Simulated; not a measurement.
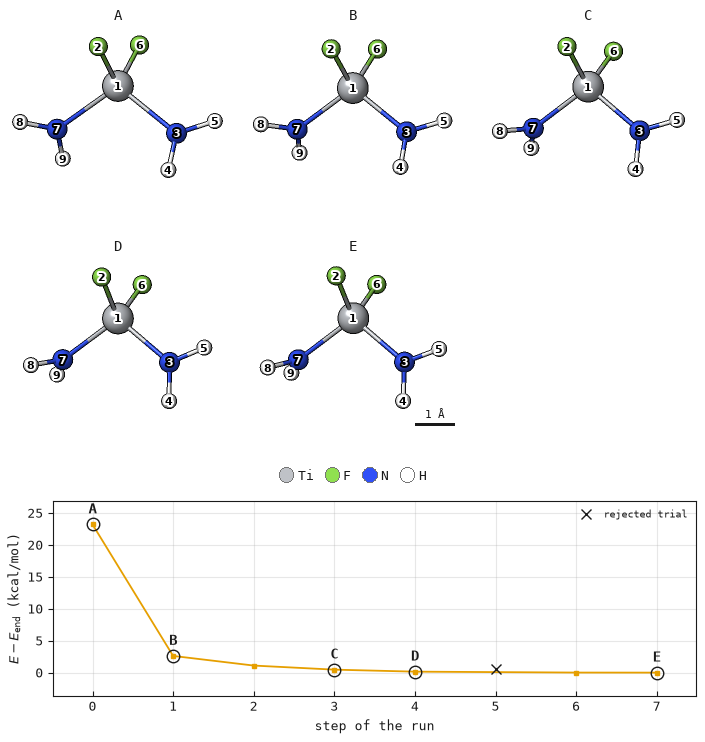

Frames of a relaxation of TiN₂H₄F₂, marked on the history of the run. Style: ball-and-stick. Shown at a tilt.

The run prepares the start of a later molecular dynamics calculation, from a guessed geometry.

Level of theory: RKS PBE-D4/def2-SVP.

The input:
```yaml
crystal:
  periodic: [false, false, false]
  atoms:
    - { symbol: Ti, position_ang: [0.0, 0.0, 0.0] }
    - { symbol: F, position_ang: [0.0, 0.0, 1.83] }
    - { symbol: "N", position_ang: [1.9426, 0.0, -0.686] }
    - { symbol: H, position_ang: [2.4408, -0.918, -0.8667] }
    - { symbol: H, position_ang: [2.4438, 0.918, -0.8582] }
    - { symbol: F, position_ang: [-0.8619, 1.4933, -0.6094] }
    - { symbol: "N", position_ang: [-0.9703, -1.681, -0.686] }
    - { symbol: H, position_ang: [-1.5052, -2.2973, -0.0095] }
    - { symbol: H, position_ang: [-0.9349, -1.9302, -1.7156] }
basis:
  gaussian: { orbitals: def2-SVP }
hamiltonian:
  xc: pbe
  dispersion: d4
relax:
  f_tol: 0.02
  max_steps: 40
output:
  orbitals: {}
```

Run as
```bash
dft run input.yaml --threads 4 --pin off --max-ram 5120MiB --backend cpu --events-out ev --progress --plain --runs-dir out
```

Q: What happens along the run?

A: Over 6 accepted moves (7 points after the start) the energy falls by 23.2 kcal/mol. Largest force component: 2.2 eV/Å at the start, 0.0094 eV/Å at the end. The line search rejected the trial step at point 5 of the run, counted from 0. H8 moves most after the best rigid fit: 0.60 Å. Largest moves by element: H 0.60 Å, F 0.25 Å, N 0.19 Å, Ti 0.07 Å. Near-neighbour distances that change, for instance: Ti1–N7 2.059 → 1.871 Å, Ti1–N3 2.060 → 1.877 Å, Ti1–F2 1.830 → 1.769 Å, N3–H4 1.060 → 1.024 Å. Bond angles that change, for instance: H4–N3–H5 120.0° → 110.1°, Ti1–N3–H4 120.0° → 127.5°, Ti1–N7–H8 120.0° → 124.8°. Among other motions, groups turn about Ti1–N7 by about 40°, Ti1–N3 by about 30°. From step 0 to 1: H8 moves most (0.19 Å), energy −20.6 kcal/mol. From step 1 to 3: H8 moves most (0.26 Å), energy −2.15 kcal/mol. From step 3 to 4: H5 moves most (0.20 Å), energy −0.31 kcal/mol. From step 4 to 7: H8 moves most (0.09 Å), energy −0.15 kcal/mol.

```tsv
step	E − E(0), kcal/mol	largest force component, eV/Å	note
0	0.00	2.1512	
1	-20.59	1.2716	
2	-22.10	0.3495	
3	-22.74	0.3952	
4	-23.05	0.2332	
5	-22.69	0.3922	rejected
6	-23.20	0.0293	
7	-23.20	0.0094
```

The PBE-D4/def2-SVP relaxation behind this (9 atoms in its input) needed 12 s of wall time on 4 threads of Arm Neoverse V1, with a peak memory of 0.17 GiB. The host was shared, and the program was a development build.
